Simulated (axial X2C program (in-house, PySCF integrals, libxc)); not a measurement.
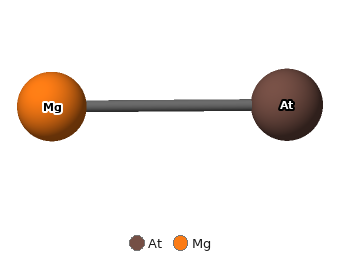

*The molecule at the reference distance of 2.615 Å.*

Relativistic diatomic calculation for AtMg⁺

AtMg⁺, single determinant with Ω = 0. Computed at this level: HF, two-component X2C with atomic mean-field Coulomb and Gaunt terms, At dyall-cv3z, Mg dyall-cv3z (cores contracted) (axial X2C program (in-house, PySCF integrals, libxc)).

## Results in brief

- outcome: converged
- bond length rₑ: 2.602 Å
- ωₑ: 309.6 cm⁻¹
- energy at the minimum: −23078.09625 hartree
- hardware: 1 thread of Arm Neoverse V2, 24 GiB of memory available, shared host
- wall time: 8.3 s
- peak memory: 0.6 GiB

## Notes

Hartree–Fock lacks correlation, so it usually binds too weakly. To bear in mind: at long range the curve rises above At + Mg⁺, so this determinant doesn't dissociate to them.

## Input file
```
{"zs": [85, 12], "q": 1, "bas": ["dyall-cv3z", "dyall-cv3z"], "levels": ["PBE0", "HF", "B97-3"], "cc": true, "r0": 2.86, "thr": -1.0, "nmax": 90, "npts": 10, "nst": 2, "ntry": 6}
```

The line is the task of a batch: nuclear charges, charge, bases, the levels to run, a first guess of the distance and further settings. This report covers HF with spin-orbit coupling. The log is that of the reference distance 2.615 Å.

Launched within a batch (the task file carries these settings):
```bash
python <driver script> task.json out
```

## Output
```
two-component X2C + atomic mean field  HF
basis functions 232  fitting functions 1127  grid points 5084
iter        total energy     max residual
   1     -23078.062302667     1.16e+00
   2     -23078.095497363     1.18e-02
   3     -23078.096112142     1.86e-02
   4     -23078.096207163     3.14e-03
   5     -23078.096226872     1.03e-03
   6     -23078.096231009     7.70e-04
   7     -23078.096231593     1.55e-04
   8     -23078.096231672     5.80e-05
   9     -23078.096231682     4.10e-05
  10     -23078.096231684     4.79e-06
  11     -23078.096231684     2.14e-06
converged
one-electron -31881.50545944  Coulomb 9050.81182755  exact exchange -430.82057352  xc functional 0.00000000  nuclear repulsion 206.40946659  atomic mean-field constant -22.99149286
correlated 8  virtual 278  natural virtual 88  E(MP2) -0.137959179  MP2 remainder -0.002824927
iter   CCSD correlation   residual
   1     -0.145275423   8.59e-02
   2     -0.149007190   3.44e-02
   3     -0.149627394   1.26e-02
   4     -0.149621688   4.88e-03
   5     -0.149630070   1.36e-03
   6     -0.149628257   5.53e-04
   7     -0.149628106   2.41e-04
   8     -0.149629165   9.75e-05
   9     -0.149628508   2.77e-05
  10     -0.149628537   8.91e-06
  11     -0.149628486   2.68e-06
  12     -0.149628495   1.02e-06
(T) -0.00621578210828527  T1 0.0170  D1 0.0209  max T2 0.093
```

## The points of the curve

| R (Å) | E (hartree) | dipole (D; origin at the first atom, positive when the second is positive) | highest filled (eV) | lowest empty (eV) |
| --- | --- | --- | --- | --- |
| 2.275 | −23078.073081 | 11.97 | −13.78 | −6.22 |
| 2.380 | −23078.086957 | 12.48 | −13.57 | −6.31 |
| 2.458 | −23078.092741 | 12.84 | −13.44 | −6.37 |
| 2.537 | −23078.095595 | 13.15 | −13.33 | −6.43 |
| 2.615 | −23078.096232 | 13.43 | −13.24 | −6.48 |
| 2.707 | −23078.094933 | 13.70 | −13.16 | −6.53 |
| 2.798 | −23078.092093 | 13.92 | −13.11 | −6.58 |
| 2.916 | −23078.087020 | 14.10 | −13.07 | −6.62 |
| 3.060 | −23078.079659 | 14.22 | −13.08 | −6.66 |
| 3.269 | −23078.068322 | 14.20 | −13.07 | −6.72 |

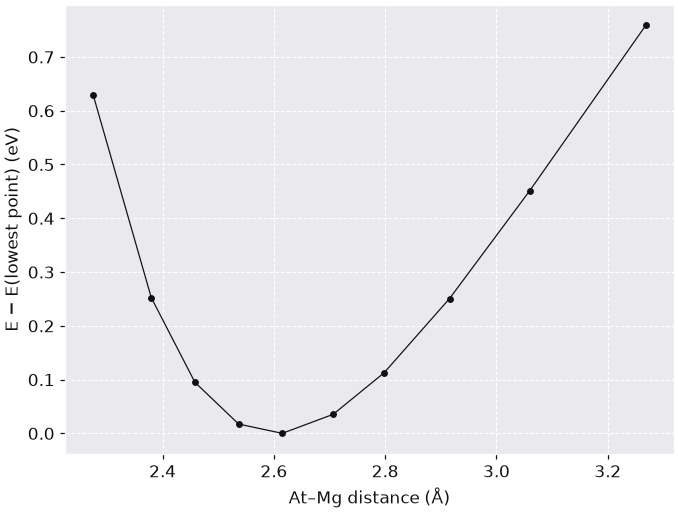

*Energy at 10 bond lengths, for one set of occupations held fixed; the line joins the points.*

A polynomial of degree 6 through 9 points gives rₑ = 2.602 Å, ωₑ = 309.6 cm⁻¹, ωₑxₑ = 1.3 cm⁻¹ and Bₑ = 0.1156 cm⁻¹. The minimum lies 0.53 eV below At + Mg⁺, each computed as one determinant at the same level.

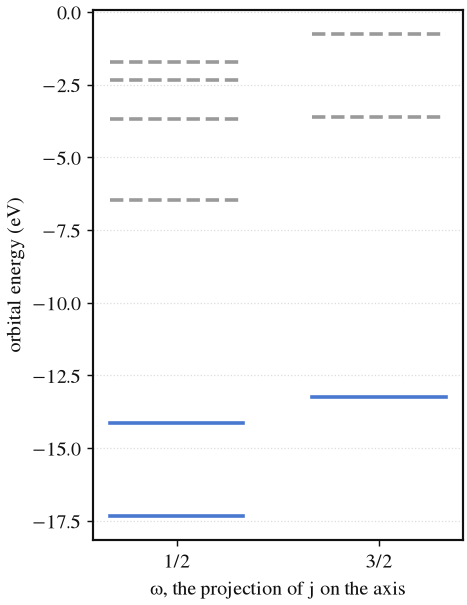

*Orbital energies near the frontier at 2.62 Å, filled (solid) and empty (dashed); the Kramers partners at −ω are degenerate and not drawn.*

The highest filled spinor (3/2; 88 % At p, 7 % Mg p) lies at −13.24 eV, the lowest empty one (1/2; 51 % Mg s, 32 % Mg p) at −6.48 eV.
